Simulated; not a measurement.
**1T-CdBrI monolayer in a perpendicular field**

Wanted: the out-of-plane response of the 1T-CdBrI monolayer. A positive field points along +c.

Method: plane-wave DFT, LDA, built-in PAW, in the first sound run; inputs show where later runs differ.

**1. The starting structure**

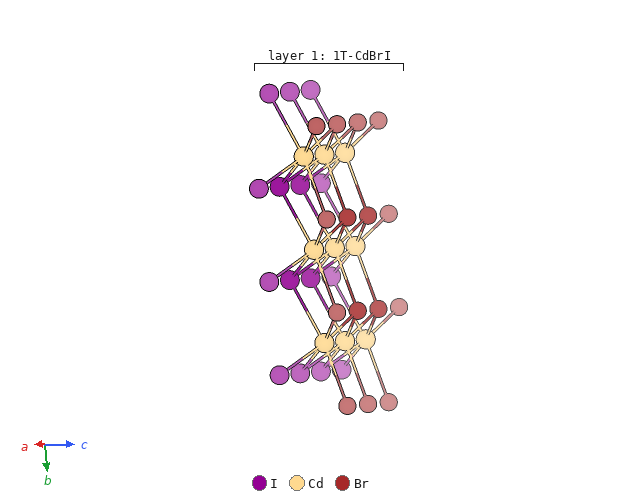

Start, viewed from the side, with the c axis across the page; iodine purple, cadmium orange, bromine red. 2×2×1 cells are drawn. Some periodic images of atoms are drawn too.

The cell holds 3 atoms: 1 I, 1 Cd and 1 Br. Its edges and angles: a = 4.200 Å, b = 4.200 Å, c = 35.560 Å, α = 90.0°, β = 90.0°, γ = 120.0°. Vacuum lies along c.

**2. Relaxation**

The starting cell is a guess, so the in-plane lattice and the atoms are relaxed first, with the slab cut off from its images along the normal.

input.yaml reads:

```yaml
crystal:
  lattice:
    - [4.2, 0.0, 0.0]
    - [-2.1, 3.6373066959, 0.0]
    - [0.0, 0.0, 35.5597564834]
  atoms:
    - { symbol: I, position: [0.6666666667, 0.3333333333, 0.4682259286] }
    - { symbol: Cd, position: [0.0, 0.0, 0.5063438639] }
    - { symbol: Br, position: [0.3333333333, 0.6666666667, 0.5317740714] }
  periodic: [true, true, false]
kpoints:
  mp_grid: { grid: [12, 12, 1] }
hamiltonian:
  xc: lda
scf:
  occupations: { method: fermi_dirac, width: 0.05 }
  convergence: { dr2_threshold: 1.0e-09 }
relax:
  f_tol: 0.004
  max_steps: 90
  cell: {}
output:
  write_potential: true
  write_density: true
  volumetric_format: npy
```

Command:

```
> dft run input.yaml --threads 4 --pin off --max-ram 6144MiB --backend cpu --events-out ev --progress --plain --runs-dir out
```

Numbers of over 12 decimals in the logs are rounded to 6 here.

What it wrote:

```text
Warning: relax.cell: scf.convergence.dr2_threshold = 1e-9 eV is looser than the 1.99598635062e-10 eV advised for a relaxation that steers and ends on the stress (1e-10 eV for each atom of the cell: 3, times the square of relax.cell.stress_2d_tol = 0.05 N/m over 12.3 Å (the atoms' height at the walk's start and 5 Å past either face), 4.078e-2 GPa, over a crystal's default 0.05). What an SCF threshold leaves in a stress goes as its square root, and in the free energy as the threshold itself, and one threshold admits the most on a small cell: [figures from the program's tests cut] Set scf.convergence.dr2_threshold to 1.99598635062e-10 eV or tighter. [rest of the remark cut]
Engine: dft, x86_64-unknown-linux-gnu
Pseudopotentials: kind: paw
Pseudopotential: I, paw, valence charge 17, recommended cutoff 420 eV (normal), I.paw
Pseudopotential: Cd, paw, valence charge 20, recommended cutoff 420 eV (normal), Cd.paw
Pseudopotential: Br, paw, valence charge 7, recommended cutoff 420 eV (normal), Br.paw
Functional definition: SPW92
  exchange = slater_x
  correlation = pw_c
Crystal: 3 atoms, lattice volume = 543.235 Å³
Basis set: ecut = 420 eV, 10433 PW (Γ)
Bands: 27, of which v1, the nominal top of the filled ones, is band 22 counted from 1 (21 counted from 0)
Symmetry: 6 space group operations
Space group: P3m1 (ITA 156), of the structure as read, at distance tolerance 8.2e-5 Å
k-points: 19 of 144 (time reversal used)
Non-local potential: I, projectors of the file, l = 0: 2, l = 1: 2, l = 2: 2, l = 3: 2
Non-local potential: Cd, projectors of the file, l = 0: 3, l = 1: 2, l = 2: 2, l = 3: 1
Non-local potential: Br, projectors of the file, l = 0: 2, l = 1: 2, l = 2: 2
PAW form: soft (Blöchl's): semilocal exchange-correlation on the pseudo side does not see the compensation charge
PAW frozen core: I, regenerated for the run's functional, and the local potential with it (the file was generated under x = pbe(κ = 0.804, μ = 0.219515), c = pbe(β = 0.066725))
PAW frozen core: Cd, regenerated for the run's functional, and the local potential with it (the file was generated under x = pbe(κ = 0.804, μ = 0.219515), c = pbe(β = 0.066725))
PAW frozen core: Br, regenerated for the run's functional, and the local potential with it (the file was generated under x = pbe(κ = 0.804, μ = 0.219515), c = pbe(β = 0.066725))
PAW one-centre angular grid: I, 590 points (default); XC on 64 Gauss nodes
PAW one-centre angular grid: Cd, 590 points (default); XC on 64 Gauss nodes
PAW one-centre angular grid: Br, 110 points (default); XC on 64 Gauss nodes
Initial density: superposition of atomic densities (neutral atoms: chi_scale 0, normalization atom), corrected by the library's trained network
Initial wavefunctions: pseudopotential atomic-orbital guess
Functional: x = slater, c = lda
SCF iter   1: F=—  HF=-18168.425501 eV  |F-HF|=—  |Δ(HF+E_count)|=         —  Δρ=2.74e-3  dr2=4.20e-2  ethr=1.77e-3  ⟨swp⟩=20.3  Hψ=4757  notcnv=0
preconditioner: auto → Resta (q_TF=auto, 1.795 Å⁻¹)  ε∞=1.5  [insulator: Δε(μ)=2.442 eV  Ē_g=12.062 eV  σ=0.050 eV  W_gap=1.00  n_scr=50 (ndim 8)  ℏωp=8.1 eV  f_vac=0.825  D(μ)=0.00/eV (n_scr^D=0)  ε∞_Penn≈1.5  vacuum switching on, ρ_ref=1.1e-2 e/Å³]
SCF iter   2: F=—  HF=-18168.419073 eV  |F-HF|=—  |Δ(HF+E_count)|=   6.43e-3  Δρ=1.12e-3  dr2=1.43e-2  ethr=9.55e-5  ⟨swp⟩=4.2  Hψ=1533  notcnv=0  defer=18
SCF iter   3: F=—  HF=-18168.417308 eV  |F-HF|=—  |Δ(HF+E_count)|=   1.76e-3  Δρ=6.32e-4  dr2=3.89e-3  ethr=3.25e-5  ⟨swp⟩=3.9  Hψ=1027  notcnv=0  defer=18
SCF iter   4: F=—  HF=-18168.416841 eV  |F-HF|=—  |Δ(HF+E_count)|=   4.66e-4  Δρ=3.44e-4  dr2=5.09e-4  ethr=8.85e-6  ⟨swp⟩=2.6  Hψ=748  notcnv=0  defer=18
SCF iter   5: F=—  HF=-18168.416842 eV  |F-HF|=—  |Δ(HF+E_count)|=   6.14e-7  Δρ=8.92e-5  dr2=3.24e-5  ethr=1.16e-6  ⟨swp⟩=3.4  Hψ=1028  notcnv=0  defer=18
SCF iter   6: F=—  HF=-18168.416824 eV  |F-HF|=—  |Δ(HF+E_count)|=   1.78e-5  Δρ=1.59e-5  dr2=9.86e-7  ethr=7.37e-8  ⟨swp⟩=2.6  Hψ=1005  notcnv=0  defer=18
SCF iter   7: F=—  HF=-18168.416706 eV  |F-HF|=—  |Δ(HF+E_count)|=   1.18e-4  Δρ=3.67e-6  dr2=1.07e-7  ethr=2.24e-9  ⟨swp⟩=3.8  Hψ=1219  notcnv=0  defer=18
SCF iter   8: F=—  HF=-18168.416706 eV  |F-HF|=—  |Δ(HF+E_count)|=   1.41e-8  Δρ=1.00e-6  dr2=4.64e-9  ethr=2.44e-10  ⟨swp⟩=3.4  Hψ=1001  notcnv=0  defer=18
SCF iter   9: F=-18168.416706 eV  HF=-18168.416706 eV  |F-HF|=9.46e-11  |Δ(HF+E_count)|=   2.18e-9  Δρ=2.88e-7  dr2=5.50e-10  ethr=2.27e-12  ⟨swp⟩=13.2  Hψ=4245  notcnv=0
SCF 1 converged in 9 iterations: F = -18168.416706 eV  dr2 = 5.50e-10
  greatest PAW one-centre occupation: 1.000 electrons in one spin orbital (limit 2), on the Cd atom at site 1 (counted from 0), in its partial waves of l = 0
relax step   1: F+E_penalty+E_count = -18168.41670619 eV  Δ(F+E_penalty+E_count) = +0.000e0 eV  max|allowed force component| = 2.756e0 eV/Å  Δτ_max = 0.0000 Å  P = +6.523 N/m  Ω = 543.235 Å³  fix = [c, alpha, beta]  reactions: c +0.000 N/m  (9 SCF iters, accepted)
Crystal: 3 atoms, lattice volume = 549.556 Å³
Basis set: ecut = 420 eV, 10637 PW (Γ)
Initial density: handed on by an earlier stage of this run
Initial wavefunctions: those handed on with the density
iter 1 solved again at ethr=4.92e-5 eV; its pass at ethr=3.10e-3 eV (dr2=2.16e-2 eV) is discarded
SCF iter   1: F=—  HF=-18169.183215 eV  |F-HF|=—  |Δ(HF+E_count)|=         —  Δρ=2.41e-3  dr2=1.86e-2  ethr=4.92e-5  ⟨swp⟩=3.4  Hψ=4217  notcnv=0
preconditioner: auto → Resta (q_TF=auto, 1.791 Å⁻¹)  ε∞=1.5  [insulator: Δε(μ)=2.561 eV  Ē_g=11.799 eV  σ=0.050 eV  W_gap=1.00  n_scr=50 (ndim 8)  ℏωp=8.1 eV  f_vac=0.817  D(μ)=0.00/eV (n_scr^D=0)  ε∞_Penn≈1.5  vacuum switching on, ρ_ref=1.0e-2 e/Å³]
SCF iter   2: F=—  HF=-18169.178154 eV  |F-HF|=—  |Δ(HF+E_count)|=   5.06e-3  Δρ=1.12e-3  dr2=3.05e-3  ethr=4.23e-5  ⟨swp⟩=2.9  Hψ=741  notcnv=0
SCF iter   3: F=—  HF=-18169.177811 eV  |F-HF|=—  |Δ(HF+E_count)|=   3.43e-4  Δρ=3.06e-4  dr2=1.01e-3  ethr=6.94e-6  ⟨swp⟩=2.6  Hψ=890  notcnv=0
SCF iter   4: F=—  HF=-18169.177672 eV  |F-HF|=—  |Δ(HF+E_count)|=   1.39e-4  Δρ=1.31e-4  dr2=3.21e-4  ethr=2.29e-6  ⟨swp⟩=3.1  Hψ=845  notcnv=0
SCF iter   5: F=—  HF=-18169.177626 eV  |F-HF|=—  |Δ(HF+E_count)|=   4.61e-5  Δρ=5.06e-5  dr2=1.06e-5  ethr=7.30e-7  ⟨swp⟩=2.7  Hψ=764  notcnv=0
SCF iter   6: F=—  HF=-18169.177636 eV  |F-HF|=—  |Δ(HF+E_count)|=   9.52e-6  Δρ=1.48e-5  dr2=8.37e-7  ethr=2.41e-8  ⟨swp⟩=3.1  Hψ=1031  notcnv=0
SCF iter   7: F=—  HF=-18169.177510 eV  |F-HF|=—  |Δ(HF+E_count)|=   1.25e-4  Δρ=4.86e-6  dr2=5.62e-8  ethr=1.90e-9  ⟨swp⟩=2.8  Hψ=1036  notcnv=0
[...]
SCF iter   4: F=—  HF=-18169.435362 eV  |F-HF|=—  |Δ(HF+E_count)|=   3.07e-4  Δρ=2.69e-4  dr2=3.96e-4  ethr=5.91e-6  ⟨swp⟩=2.1  Hψ=801  notcnv=0  defer=8
SCF iter   5: F=—  HF=-18169.435290 eV  |F-HF|=—  |Δ(HF+E_count)|=   7.20e-5  Δρ=8.58e-5  dr2=2.26e-5  ethr=9.01e-7  ⟨swp⟩=3.1  Hψ=742  notcnv=0  defer=8
SCF iter   6: F=—  HF=-18169.435291 eV  |F-HF|=—  |Δ(HF+E_count)|=   1.22e-6  Δρ=2.56e-5  dr2=4.13e-6  ethr=5.13e-8  ⟨swp⟩=3.2  Hψ=940  notcnv=0  defer=8
SCF iter   7: F=—  HF=-18169.435166 eV  |F-HF|=—  |Δ(HF+E_count)|=   1.25e-4  Δρ=4.67e-6  dr2=1.55e-7  ethr=9.38e-9  ⟨swp⟩=2.4  Hψ=810  notcnv=0  defer=8
SCF iter   8: F=—  HF=-18169.435166 eV  |F-HF|=—  |Δ(HF+E_count)|=   1.13e-8  Δρ=1.71e-6  dr2=2.04e-8  ethr=3.53e-10  ⟨swp⟩=3.1  Hψ=1021  notcnv=0  defer=8
SCF iter   9: F=-18169.435166 eV  HF=-18169.435166 eV  |F-HF|=1.46e-10  |Δ(HF+E_count)|=   5.05e-9  Δρ=3.92e-7  dr2=5.75e-10  ethr=2.27e-12  ⟨swp⟩=10.1  Hψ=4309  notcnv=0
SCF 3 converged in 9 iterations: F = -18169.435166 eV  dr2 = 5.75e-10
relax step   3: F+E_penalty+E_count = -18169.43516642 eV  Δ(F+E_penalty+E_count) = -2.577e-1 eV  max|allowed force component| = 3.254e-1 eV/Å  Δτ_max = 0.1966 Å  P = -0.685 N/m  Ω = 538.902 Å³  energy of the carried Pulay correction = +1.490e-4 eV  fix = [c, alpha, beta]  reactions: c -0.000 N/m  (9 SCF iters, accepted)
[...]
relax step   4: F+E_penalty+E_count = -18169.47823659 eV  Δ(F+E_penalty+E_count) = -4.307e-2 eV  max|allowed force component| = 8.228e-2 eV/Å  Δτ_max = 0.1026 Å  P = -0.850 N/m  Ω = 521.401 Å³  energy of the carried Pulay correction = +7.631e-4 eV  fix = [c, alpha, beta]  reactions: c -0.000 N/m  (10 SCF iters, accepted)
[...]
relax step   5: F+E_penalty+E_count = -18169.48774649 eV  Δ(F+E_penalty+E_count) = -9.510e-3 eV  max|allowed force component| = 1.017e-1 eV/Å  Δτ_max = 0.0234 Å  P = -0.496 N/m  Ω = 510.696 Å³  energy of the carried Pulay correction = +1.149e-3 eV  fix = [c, alpha, beta]  reactions: c -0.000 N/m  (8 SCF iters, accepted)
[...]
relax step   6: F+E_penalty+E_count = -18169.49154866 eV  Δ(F+E_penalty+E_count) = -3.802e-3 eV  max|allowed force component| = 2.125e-2 eV/Å  Δτ_max = 0.0065 Å  P = -0.026 N/m  Ω = 502.347 Å³  energy of the carried Pulay correction = +1.455e-3 eV  fix = [c, alpha, beta]  reactions: c -0.000 N/m  (8 SCF iters, accepted)
[...]
relax step   7: F+E_penalty+E_count = -18169.49160735 eV  Δ(F+E_penalty+E_count) = -5.869e-5 eV  max|allowed force component| = 3.760e-3 eV/Å  Δτ_max = 0.0040 Å  P = -0.002 N/m  Ω = 502.686 Å³  energy of the carried Pulay correction = +1.443e-3 eV  fix = [c, alpha, beta]  reactions: c -0.000 N/m  (7 SCF iters, accepted)
Initial wavefunctions: pseudopotential atomic-orbital guess (no wavefunctions were taken with the density)
iter 1 solved again at ethr=9.53e-7 eV; its pass at ethr=3.10e-3 eV (dr2=4.19e-4 eV) is discarded
SCF iter   1: F=—  HF=-18169.490123 eV  |F-HF|=—  |Δ(HF+E_count)|=         —  Δρ=4.46e-5  dr2=1.51e-6  ethr=9.53e-7  ⟨swp⟩=5.2  Hψ=6411  notcnv=0
preconditioner: auto → Resta (q_TF=auto, 1.818 Å⁻¹)  ε∞=1.5  [insulator: Δε(μ)=2.505 eV  Ē_g=11.642 eV  σ=0.050 eV  W_gap=1.00  n_scr=38 (ndim 8)  ℏωp=8.4 eV  f_vac=0.801  D(μ)=0.00/eV (n_scr^D=0)  ε∞_Penn≈1.5  vacuum switching on, ρ_ref=9.8e-3 e/Å³]
SCF iter   2: F=—  HF=-18169.490191 eV  |F-HF|=—  |Δ(HF+E_count)|=   6.79e-5  Δρ=2.06e-5  dr2=3.51e-7  ethr=3.43e-9  ⟨swp⟩=3.7  Hψ=1255  notcnv=0
SCF iter   3: F=—  HF=-18169.490191 eV  |F-HF|=—  |Δ(HF+E_count)|=   9.66e-8  Δρ=5.20e-6  dr2=5.95e-8  ethr=7.97e-10  ⟨swp⟩=2.9  Hψ=1001  notcnv=0
SCF iter   4: F=—  HF=-18169.490191 eV  |F-HF|=—  |Δ(HF+E_count)|=   1.17e-8  Δρ=9.72e-7  dr2=6.18e-9  ethr=1.35e-10  ⟨swp⟩=2.3  Hψ=983  notcnv=0
SCF iter   5: F=-18169.490191 eV  HF=-18169.490191 eV  |F-HF|=8.33e-10  |Δ(HF+E_count)|=  8.40e-10  Δρ=3.61e-7  dr2=9.93e-10  ethr=2.27e-12  ⟨swp⟩=21.4  Hψ=4539  notcnv=0
SCF 8 converged in 5 iterations: F = -18169.490191 eV  dr2 = 9.93e-10
relax step   8: F+E_penalty+E_count = -18169.49019120 eV  Δ(F+E_penalty+E_count) = +1.416e-3 eV  max|allowed force component| = 3.648e-3 eV/Å  Δτ_max = 0.0000 Å  P = -0.004 N/m  Ω = 502.686 Å³  fix = [c, alpha, beta]  reactions: c -0.000 N/m  stress off target by 3.61e-3 N/m on what of the cell is left free  SCF on the basis re-selected at this cell (its energy is not comparable with the rows above)  (5 SCF iters)
basis re-selected at this cell: Δ(F+E_penalty+E_count) = +1.416e-3 eV, ΔP = -0.002 N/m vs the last step (what re-selecting the basis moved, of the pressure what is left beyond the Pulay correction that the steps carried, after the strain that the cell walked since its last selection, with what the two solves' SCF thresholds leave and, on support functions, any second-order correction that the steps lacked; it is no m [...]
WARN: The output density's exchange-correlation potential varies sharply where the density is thin. Do not read a vacuum level from v_tot or v_xc, or from such a field of the output density. On a cell that repeats whose density bears no net charge and no dipole along the vacuum's axis use v_es (v_loc + v_h of the components); under efield.dipole_correction with no amplitude use v_es + v_field, which holds any externa [...]
SCF converged after 5 iterations
Free energy (F): -18169.490191 eV
Harris-Foulkes:  -18169.490191 eV  (|F-HF|=8.33e-10)
Internal energy: -18169.490191 eV  (E = F + TS)
E sigma→0 (E₀):  -18169.490191 eV
Fermi energy:    -5.104627 eV
--- Per-component energies (eV) ---
  E_band       = -1449.791771
  E_kinetic    = 829.348510
  E_local      = -97960.052507  (includes V_loc(G=0)·N_el)
  E_nonlocal   = 28.043315
  E_hartree    = 48540.967395
  E_xc         = -563.588131
  E_vxc        = -454.323118  (∫ρ·V_xc dr)
  E_paw        = -10769.076260  (= ΣΔE_a)
  E_vpaw       = -974.742550  (= ΣTr[D̂ρ^β])
  E_aug_tail   = 0.000041  (compensation charges beyond the density's cutoff)
  E_ewald      = 41723.113151
  E_core_change = 1.754295  (= ΣΔE_core)
  E_smearing   = -0.000000  (= −TS)
  E_closure    = 0.000000  (closes the sum)
  Σ components = -18169.490191   (vs F -18169.490191, Δ=0.00e0)
--- Forces (eV/Å), atoms counted from 1 ---
  atom   1  I     -0.00000000    -0.00000000     0.00421624
  atom   2  Cd    -0.00000000    -0.00000000    -0.00226785
  atom   3  Br     0.00000000     0.00000000    -0.00024314
  max |Σ_I F_I| component: 1.71e-3 eV/Å
--- 2D stress c σ (N/m, compression-positive) ---
       -0.003612       0.000000      -0.000000
       -0.000000      -0.003612      -0.000000
       -0.000000      -0.000000      -0.000000
  P = ½ c Tr σ = -0.0036 N/m
--- Band table (eV; the first three rows and the last of 19) ---
  k-point 0: bands = [... 18 lower, -7.6277, -7.6277, -6.3572, -6.3572, -3.8516, -1.9313 (-1.9313°), -0.5079 (-0.5089°), -0.1860, ... 1 higher]
  k-point 1: bands = [... 18 lower, -7.7380, -7.6837, -6.6803, -6.4038, -3.6101, -1.6088 (-1.6088°), -0.5079 (-0.5084°), -0.2621, ... 1 higher]
  k-point 2: bands = [... 18 lower, -7.8378, -7.6576, -7.3452, -6.5172, -3.1680, -1.3009 (-1.3009°), -0.4933 (-0.4934°), -0.1318, ... 1 higher]
  k-point 18: bands = [... 18 lower, -9.2709, -9.0043, -7.5898, -7.2059, -3.1115, -0.4211, 0.1445, 1.2269, ... 1 higher]
  ° read free of the cell's end (the report's vacuum.weakly_bound_levels)
--- Relaxed structure (7 steps of the walk, 7 accepted, 1 SCFs on fresh bases) ---
  F+E_penalty+E_count = -18169.49019120 eV   max|allowed force component| = 3.648e-3 eV/Å   (the final SCF, on the basis selected at the relaxed cell)
  cell:  # Å, volume = 502.6859 Å³
    - [4.040207, -5.9135183488450535e-18, 0]
    - [-2.020104, 3.498922, 0]
    - [0, 0, 35.5597564834]
  atoms:
    - { symbol: I, position: [0.666667, 0.333333, 0.455583] }
    - { symbol: Cd, position: [-1.7711498255868586e-18, 0, 0.504460] }
    - { symbol: Br, position: [0.333333, 0.666667, 0.546301] }
```

Run time: 37 s. Hardware: 4 threads of Intel Xeon Platinum 8488C (Sapphire Rapids), shared host; peak memory 0.93 GiB.

Relaxation path:

```
step  energy less that of the first step (eV)  largest force component (eV/Å)  volume (Å³)
   1                                   0.0000                          2.7556       543.24
   2                                  -0.7608                          1.3654       549.56
   3                                  -1.0185                          0.3254       538.90
   4                                  -1.0615                          0.0823       521.40
   5                                  -1.0710                          0.1017       510.70
   6                                  -1.0748                          0.0213       502.35
   7                                  -1.0749                          0.0038       502.69
  8*                                  -1.0735                          0.0036       502.69
```

Relaxation steps marked * repeat the geometry before them on a plane-wave basis chosen anew for their cell, so energy and pressure can jump there.

Forces are held to the 6 operations that the run works with; a distortion that breaks them can't arise in this run.

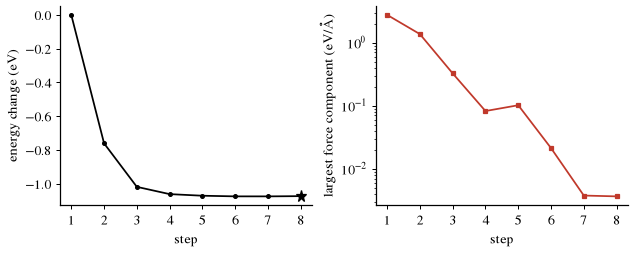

Energy and largest force along the relaxation. Stars mark steps on a basis chosen anew.

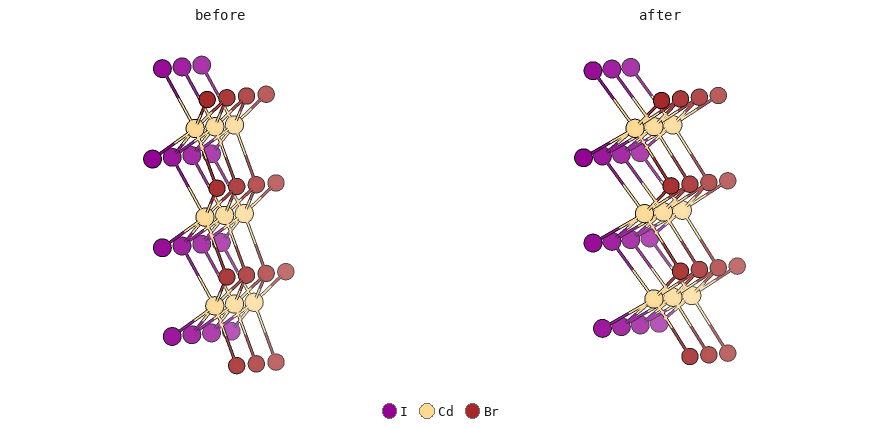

The structure before and after the relaxation, drawn at the same scale.

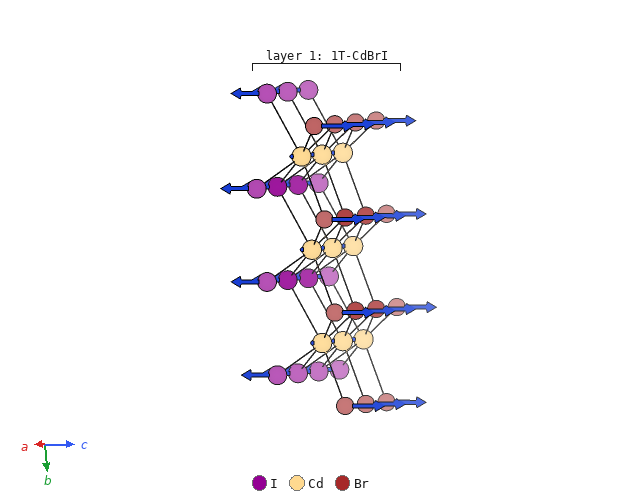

Displacements in the relaxation, exaggerated, measured against the changing cell; the longest in the cell stands for 0.52 Å. 2×2×1 cells are drawn. Some periodic images of atoms are drawn too.

```
cell as run  before  after  change
      a (Å)   4.200  4.040  -3.8 %
      b (Å)   4.200  4.040  -3.8 %
```

The atoms that moved most (Å, along periodic axes as changes of fractional coordinates times the final cell, across vacuum about the mean position):

```
atom     dx     dy      dz  length
 Br3  0.000  0.000   0.517   0.517
  I1  0.000  0.000  -0.450   0.450
 Cd2  0.000  0.000  -0.067   0.067
```

Final coordinates:

```
I Cd Br
1.0
     4.04021    0.00000    0.00000
    -2.02010    3.49892    0.00000
     0.00000    0.00000   35.55976
I Cd Br
1 1 1
Direct
  0.66667 0.33333 0.45558
  0.00000 0.00000 0.50446
  0.33333 0.66667 0.54630
```

This step gave:

* gap on the k-mesh: 2.505 eV

The lattice constant a goes from 4.200 to 4.040 Å.

(Continued in part 2 of 3.)

[Logs are printed without paths, hosts, clocks, repeated set-up lines and the standing remarks that a program may print on its own settings, such as how far it seeks lower states.]

[Hosts, paths, dates, database ids (printed as entryN), source tags and the programs' standing remarks are cut or masked in the printed files.]

[Maps of the electrostatic potential energy from the program leave out the sawtooth potential of an applied field or a dipole correction, so their vacuum need not be flat; planar profiles and work functions include it.]
